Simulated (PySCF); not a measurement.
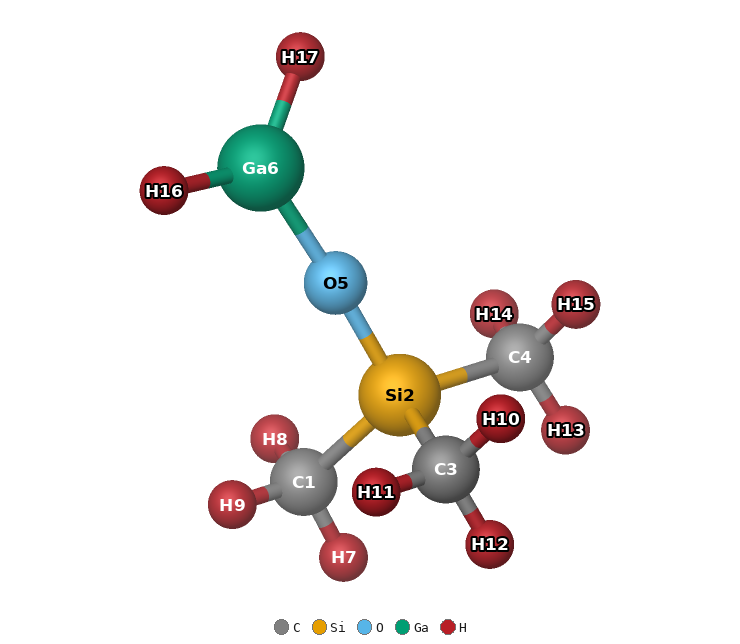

Computed geometry: PBE0-D3(BJ)/def2-SVP optimisation. No frequency run is at hand to confirm it as a minimum. Properties computed with B3LYP/pcJ-1 (pcSseg-1 on Ga) indirect spin-spin coupling, non-relativistic, gas phase (PySCF 2.14.0). Isotopes: 13C, 1H, 17O, 29Si.

Give the spin–spin coupling constants of these pairs, with the number of bonds between them: C1/Si2, Si2/C3, Si2/H11, Si2/H15, Si2/H12, Si2/H7, Si2/H16.

```
    pair  bonds apart  J (Hz)
 C1, Si2            1   −58.7
 Si2, C3            1   −58.9
Si2, H11            2     7.6
Si2, H15            2     7.7
Si2, H12            2     0.9
 Si2, H7            2     1.0
Si2, H16            3    −1.5
```

Timing: the PySCF run behind this (17 atoms in its input) took 2.7 min of wall time on one thread (processor not recorded).
